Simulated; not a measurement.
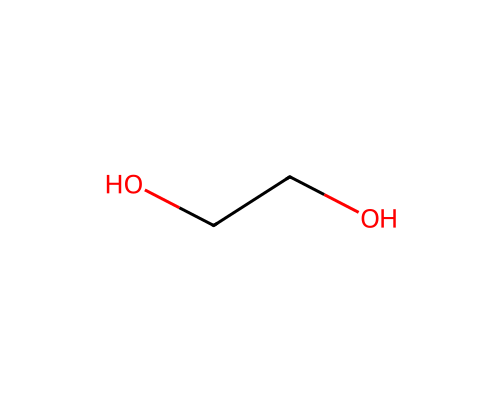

Structural formula above. The geometry was computed by an optimisation with PBE0-D4/def2-TZVP. No frequency run is at hand to confirm it as a minimum.

What does the molecule look like in three dimensions?

Formula C2H6O2. Its SMILES string is `OCCO`. It has no ring. Among its groups: alcohol. Coordination: 2 O bent; 2 C tetrahedral.

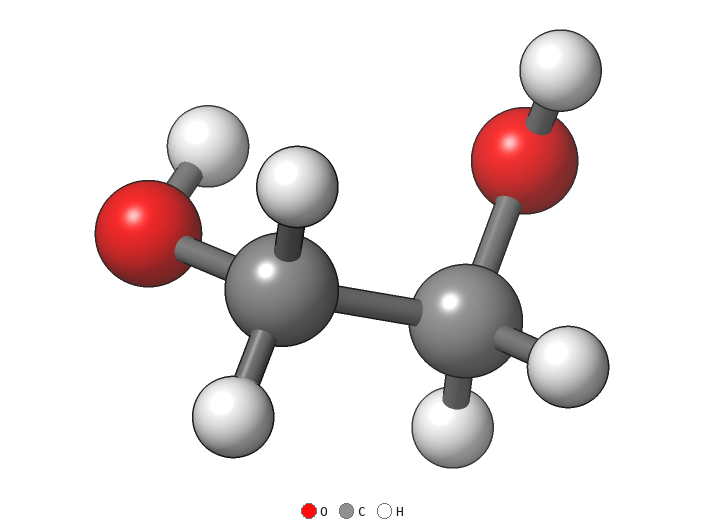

Timing: the PBE0-D4/def2-TZVP relaxation behind this (10 atoms in its input) took 28 s on 2 threads of AMD EPYC 7R13. The host was shared, and the program was a development build.
